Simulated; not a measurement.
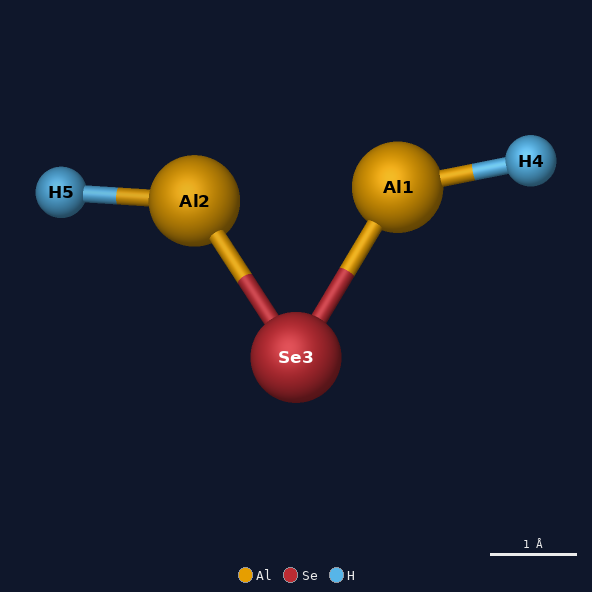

Orthographic view with a scale bar. Computed geometry: PBE-D4/def2-SVP optimisation. No frequency run is at hand to confirm it as a minimum.

Give an XYZ file in the frame of the picture: x to the right, y up, z towards the viewer, origin at the mean of the atomic positions.

```xyz
5
Al2H2Se
Al   1.19   0.38   0.09
Al  -1.19   0.22  -0.32
Se   0.00  -1.61   0.63
H    2.74   0.69   0.28
H   -2.74   0.32  -0.67
```

Time and hardware: the run behind this (5 atoms in its input) took 9.5 s of wall time on 2 threads of Arm Neoverse V2. The host was shared, and the program was a development build.
